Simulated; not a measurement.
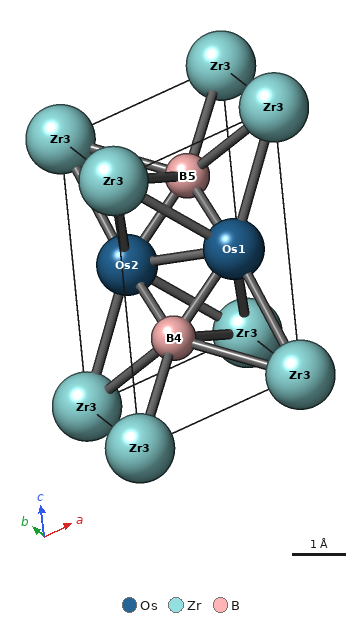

*The input geometry (ball-and-stick view of the cell of the calculation, seen slightly off an axis; atoms are numbered from 1 in the order of the input).*

# Band-structure calculation of ZrOs₂B₂

System: ZrOs₂B₂ (5 atoms in the cell).
Method: DFT with PBEsol, PAW plane waves, no spin polarisation.

The structure is a generated one, with these elements put on the sites of a known structure type; it need not be a known phase. Figures and captions count atoms from 1; the log counts them from 0 in places.

Input
```yaml
crystal:
  lattice:
    - [0.0, 3.43606776, 0.0]
    - [3.43606776, 0.0, 0.0]
    - [1.71803388, 1.71803388, -4.54938486]
  atoms:
    - { symbol: Os, position: [0.75, 0.25, 0.5] }
    - { symbol: Os, position: [0.25, 0.75, 0.5] }
    - { symbol: Zr, position: [0.0, 0.0, 0.0] }
    - { symbol: B, position: [0.375, 0.375, 0.25] }
    - { symbol: B, position: [0.625, 0.625, 0.75] }
  symmetry: { tolerance: 0.0003 }
kpoints:
  mp_grid: { grid: [8, 8, 8], shift: [0, 0, 0] }
  band_path:
    path:
      - [0.0, 0.0, 0.0]
      - [0.5, 0.5, 0.5]
      - [0.5, 0.5, 0.25]
      - [0.0, 0.5, 0.0]
      - [0.0, 0.0, 0.0]
      - [0.0, 0.0, -0.5]
      - [0.0, 0.42869367, -0.28565317]
      - [0.0, 0.57130633, 0.28565317]
      - [0.0, 0.0, 0.0]
      - [0.5, 0.5, 0.5]
      - [0.42869367, 0.57130633, 0.5]
    npoints: 14
magnetization:
  spin_polarized: false
scf:
  occupations: { method: cold, width: 0.0635 }
  lower_state_search: "off"
  max_iter: 200
hamiltonian:
  pseudopotentials: { kind: paw }
  xc: pbesol
basis:
  ecutwfc: 420
  fft_grid_basis: typed
output:
  forces: true
  stress: true
  eigenvalues: true
  bader: true
  populations: true
  elf: true
  write_potential: true
  volumetric_format: npy
  dos:
    e_range: [-12, 8]
    de: 0.05
    projected: { site_lists: { B: [B], Os: [Os], Zr: [Zr] } }
checkpoint:
  read: saved_state
```

Run on 1 thread of Arm Neoverse V2, 24 GiB of memory available, shared host.

Run as:
```bash
dft run input.yaml --threads 1 --pin off --max-ram 2560MiB --backend cpu --events-out ev --progress --plain --runs-dir out
```

What the program printed
```
Warning: checkpoint.read: basis.xc_grid differs: saved 1, current 2 (points along each axis for each point of the dense box; where the key is left out runs that use forces, runs that use the stress, dielectric runs by a finite field, finite-displacement phonons, runs of phonons.displacement_patterns under a GGA or a meta-GGA, phonons by method: dfpt, dielectric runs by the response, runs on support functions, runs on PAW files under a meta-GGA or a hybrid on one, runs at kind: all_electron or under a hybrid on a GGA, runs under a text's formulas of a gradient, and runs on PAW files that evaluate rPW86 or Becke's exchange or LYP's correlation can take a finer level, which can go by the root key accuracy; a number is taken as typed: the saved number, typed, holds this deck to the state's level, where the deck is accepted there); the SCF iterates at this deck's level from the saved density; a trajectory continued from that state goes on on another energy surface; basis.xc_grid: 1, typed and accepted, keeps it on the saved one
Engine: dft, aarch64-unknown-linux-gnu
Pseudopotentials: kind: paw
Pseudopotential: Os, paw, valence charge 16, recommended cutoff 420 eV (normal), Os.paw
Pseudopotential: Zr, paw, valence charge 12, recommended cutoff 420 eV (normal), Zr.paw
Pseudopotential: B, paw, valence charge 3, recommended cutoff 420 eV (normal), B.paw
Functional definition: PBEsol
  exchange = pbesol_x
  correlation = pbesol_c
Crystal: 5 atoms, lattice volume = 53.713 Å³
Basis set: ecut = 420 eV, 1055 PW (Γ), exchange–correlation on 48×48×72 points (8 copies of the dense FFT grid, shifted against one another)
Bands: 30, of which v1, the nominal top of the filled ones, is band 25 counted from 1 (24 counted from 0)
Symmetry: 16 space group operations
Space group: I4/mmm (ITA 139), of the structure as read, at distance tolerance 1.1e-3 Å
k-points: 59 of 512
Non-local potential: Os, projectors of the file, l = 0: 3, l = 1: 2, l = 2: 2, l = 3: 1
Non-local potential: Zr, projectors of the file, l = 0: 3, l = 1: 2, l = 2: 2, l = 3: 2
Non-local potential: B, projectors of the file, l = 0: 2, l = 1: 2, l = 2: 1
PAW form: soft (Blöchl's): semilocal exchange-correlation on the pseudo side does not see the compensation charge
PAW frozen core: Os, regenerated for the run's functional, and the local potential with it (the file was generated under x = pbe(κ = 0.804, μ = 0.2195149727645171), c = pbe(β = 0.06672455060314922))
PAW frozen core: Zr, regenerated for the run's functional, and the local potential with it (the file was generated under x = pbe(κ = 0.804, μ = 0.2195149727645171), c = pbe(β = 0.06672455060314922))
PAW frozen core: B, regenerated for the run's functional, and the local potential with it (the file was generated under x = pbe(κ = 0.804, μ = 0.2195149727645171), c = pbe(β = 0.06672455060314922))
PAW one-centre angular grid: Os, 590 points (default); XC on 64 Gauss nodes
PAW one-centre angular grid: Zr, 590 points (default); XC on 64 Gauss nodes
PAW one-centre angular grid: B, 110 points (default); XC on 64 Gauss nodes
Initial density: read from a saved state, or passed on in memory by an earlier SCF of this step, an earlier step, the calling program or the single point that the run made first
Initial wavefunctions: pseudopotential atomic-orbital guess
Functional: x = pbesol(κ = 0.804, μ = 0.12345679012345678), c = pbesol(β = 0.046)
iter 1 solved again at ethr=4.40e-5 eV; its pass at ethr=3.10e-3 eV (dr2=2.20e-2 eV) is discarded
SCF iter   1: F=—  HF=-26935.396044 eV  |F-HF|=—  |Δ(HF+E_count)|=         —  Δρ=5.22e-3  dr2=2.14e-2  ethr=4.40e-5  ⟨swp⟩=2.0  Hψ=9183  notcnv=0
preconditioner: auto → Kerker (q_TF=auto, 2.696 Å⁻¹)  [metal: Δε(μ)=0.053 eV  Ē_g=11.552 eV  σ=0.064 eV  W_gap=0.41  n_scr=14 (ndim 8)  ℏωp=28.7 eV  f_vac=0.000  D(μ)=3.31/eV (n_scr^D=32)]
SCF iter   2: F=—  HF=-26935.392695 eV  |F-HF|=—  |Δ(HF+E_count)|=   3.35e-3  S|Δr|=    0.00e0  Δρ=2.56e-3  dr2=3.23e-3  ethr=4.28e-5  ⟨swp⟩=1.2  Hψ=1784  notcnv=0
SCF iter   3: F=—  HF=-26935.391787 eV  |F-HF|=—  |Δ(HF+E_count)|=   9.08e-4  S|Δr|=    0.00e0  Δρ=5.66e-4  dr2=4.21e-4  ethr=6.46e-6  ⟨swp⟩=2.6  Hψ=2974  notcnv=0
SCF iter   4: F=—  HF=-26935.391700 eV  |F-HF|=—  |Δ(HF+E_count)|=   8.63e-5  S|Δr|=    0.00e0  Δρ=1.91e-4  dr2=1.96e-5  ethr=8.42e-7  ⟨swp⟩=2.4  Hψ=2273  notcnv=0
SCF iter   5: F=—  HF=-26935.391703 eV  |F-HF|=—  |Δ(HF+E_count)|=   2.74e-6  S|Δr|=    0.00e0  Δρ=3.01e-5  dr2=7.70e-7  ethr=3.92e-8  ⟨swp⟩=2.0  Hψ=2469  notcnv=0
SCF iter   6: F=-26935.391703 eV  HF=-26935.391703 eV  |F-HF|=2.50e-8  |Δ(HF+E_count)|=   1.05e-7  S|Δr|=    0.00e0  Δρ=5.62e-6  dr2=3.06e-8  ethr=2.00e-10  ⟨swp⟩=9.4  Hψ=11644  notcnv=0
SCF 1 converged in 6 iterations: F = -26935.391703 eV  dr2 = 3.06e-8
  greatest PAW one-centre occupation: 1.000 electrons in one spin orbital (limit 2), on the Os atom at site 1 (counted from 0), in its partial waves of l = 0
```

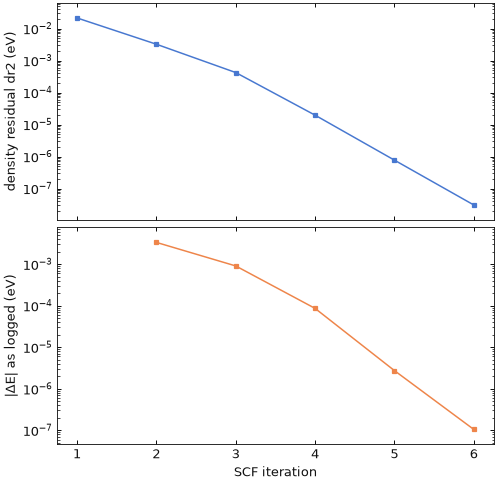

*Convergence of the self-consistent field: density residual dr2 and size of the energy change against the SCF iteration.*

The residual falls at every step.

```
NSCF: frozen V_eff on 141 k-points
SCF converged after 6 iterations
Stability not checked: this state was not tested for a lower state beside it, because cold or Methfessel-Paxton smearing, or corrected tetrahedra, fill the levels in a way that the test cannot read (fill_not_monotonic; see scf.lower_state_search)
Free energy (F): -26935.391703 eV
Harris-Foulkes:  -26935.391703 eV  (|F-HF|=2.50e-8)
Internal energy: -26935.392775 eV  (E = F + TS)
E sigma→0 (E₀):  -26935.392060 eV
Entropy (-TS):   0.001072 eV (0.214 meV/atom)
Fermi energy:    22.711378 eV
--- Per-component energies (eV) ---
  E_band       = -148.607601
  E_kinetic    = 1591.565140
  E_local      = -2927.245460  (includes V_loc(G=0)·N_el)
  E_nonlocal   = 113.305884
  E_hartree    = 1221.501810
  E_xc         = -768.272290
  E_vxc        = -851.622400  (∫ρ·V_xc dr)
  E_paw        = -20816.035939  (= ΣΔE_a)
  E_vpaw       = -517.606936  (= ΣTr[D̂ρ^β])
  E_aug_tail   = -0.000133  (compensation charges beyond the density's cutoff)
  E_ewald      = -5350.902796
  E_core_change = 0.691008  (= ΣΔE_core)
  E_smearing   = 0.001072  (= −TS)
  E_closure    = 0.000000  (closes the sum)
  Σ components = -26935.391703   (vs F -26935.391703, Δ=0.00e0)
--- Forces (eV/Å), atoms counted from 1 ---
  atom   1  Os     0.00000000     0.00000000    -0.00000000
  atom   2  Os     0.00000000     0.00000000     0.00000000
  atom   3  Zr    -0.00000000    -0.00000000     0.00000000
  atom   4  B      0.00000000     0.00000000     3.65213879
  atom   5  B      0.00000000     0.00000000    -3.65213879
  max |Σ_I F_I| component: 1.73e-18 eV/Å
--- Stress (GPa, compression-positive) ---
       91.786024       0.000000       0.000000
        0.000000      91.786024       0.000000
        0.000000       0.000000      40.817370
  P = ⅓ Tr σ = 74.7965 GPa (747.965 kbar)
--- Band table (eV; the first three rows and the last of 59) ---
  k-point 0: bands = ["-63.6816", "-63.4082", "-25.7966", "-23.9746", "-23.9746", "-23.3013", "-22.8877", "-22.5405", "-22.5405", "-4.0183", "-3.8450", "-3.8450", "9.9097", "11.9736", "14.1706", "15.2586", "15.9772", "15.9772", "19.5942", "20.7189", "20.7189", "21.1992", "21.2605", "21.4301", "22.1259", "22.1259", "25.3238", "25.6481", "26.1434", "28.0132"]
  k-point 1: bands = ["-63.6816", "-63.4082", "-25.8009", "-23.9747", "-23.9747", "-23.2951", "-22.8876", "-22.5404", "-22.5404", "-4.0312", "-3.8431", "-3.8431", "10.0197", "11.9160", "14.2292", "15.2635", "15.9035", "15.9035", "19.1611", "20.2237", "20.6608", "20.6608", "21.3847", "22.3638", "22.3638", "22.6380", "25.3244", "25.5930", "26.6183", "28.2449"]
  k-point 2: bands = ["-63.6816", "-63.4082", "-25.8111", "-23.9748", "-23.9748", "-23.2802", "-22.8873", "-22.5404", "-22.5404", "-4.0622", "-3.8383", "-3.8383", "10.3090", "11.7857", "14.3448", "15.2754", "15.7379", "15.7379", "18.3207", "19.4245", "20.5164", "20.5164", "21.5757", "23.0320", "23.0320", "24.0826", "25.3258", "25.4643", "27.7234", "28.3921"]
  k-point 58: bands = ["-63.5430", "-63.5430", "-25.7646", "-24.2206", "-24.2032", "-23.0880", "-23.0880", "-22.3785", "-22.3785", "-4.1118", "-4.1118", "-3.9875", "12.8151", "13.8787", "14.5564", "14.5564", "18.2195", "18.2195", "18.3306", "18.7546", "19.1115", "19.1115", "20.6059", "21.5153", "21.5153", "23.2991", "23.4749", "26.6624", "27.3587", "27.5049"]
--- Löwdin populations: 5 sites ---
  site symbol       q [e]
     0     Os     15.3340
     1     Os     15.3340
     2     Zr     11.5461
     3      B      3.7662
     4      B      3.7662
  spilling = 0.005069 (of n_electrons = 50.000000)
--- Bader charges: 5 sites ---
  site symbol  charge [e]  shift [e]
     0     Os     -0.4626     0.0046
     1     Os     -0.4627     0.0046
     2     Zr      1.5985     0.0002
     3      B     -0.3366     0.0047
     4      B     -0.3366     0.0047
  estimated error of the sums over rays = 6.1e-4 e
```

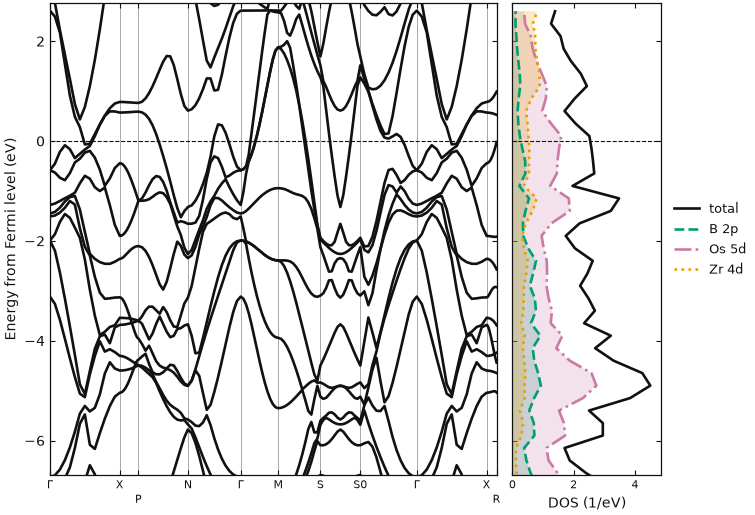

*Band structure along Γ–X–P–N–Γ–M–S–S0–Γ–X–R and density of states (projected on Löwdin-orthogonalised atomic shells), with energies from the Fermi level.*

Bands cross the Fermi level: a metal at this level of theory.

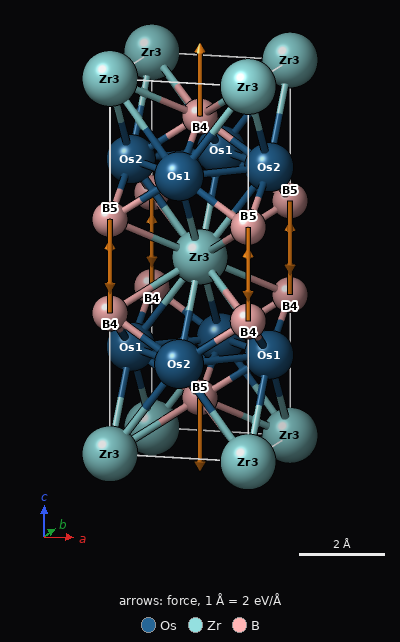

*Forces on the atoms as orange arrows (ball-and-stick view of the cell 2 times as large as that of the calculation, set on its symmetry axes, seen slightly off an axis; atoms are numbered from 1 in the order of the input).*

The largest act on B4, B5 (3.65 eV/Å). The geometry is not a stationary point of this energy.

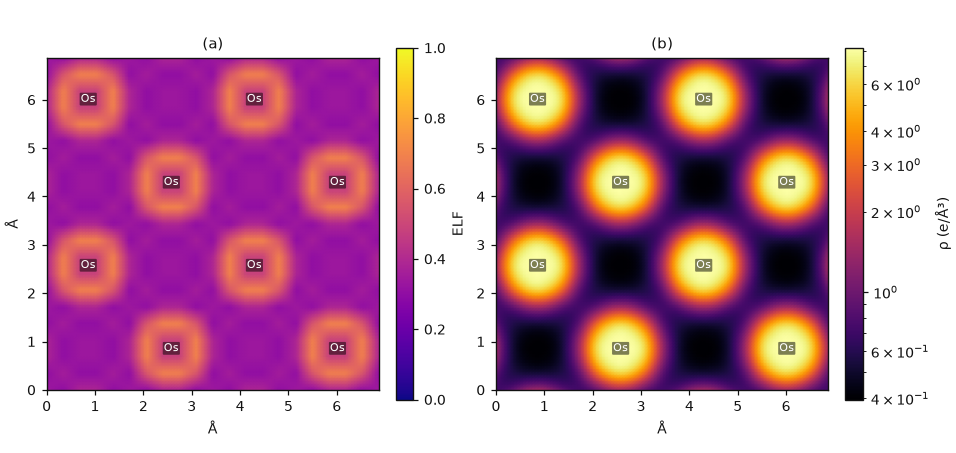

*(a) electron localisation function; (b) valence pseudo-density on the plane of lattice vectors 1 and 2 of the input at fractional height 0.500 along vector 3, 2 × 2 cells, interpolated from points about 0.3 Å apart.*

The plane passes within 0.2 Å of Os sites. The density in this plane falls to 0.41 e/Å³ at its lowest. The fields are smooth PAW fields, not the true ones close to the nuclei.

Results in brief

- outcome: converged
- space group (tolerance 0.01 Å): I4/mmm (139)
- electrons treated: 50
- free energy: −26935.3917 eV
- Fermi energy: 22.711 eV
- pressure: 74.80 GPa
- electronic character: metal
- largest force (length of the vector): 3.652 eV/Å
- wall time: 49 s
- peak memory: 0.41 GiB

Notes

Spin–orbit coupling is left out, which matters for Os.
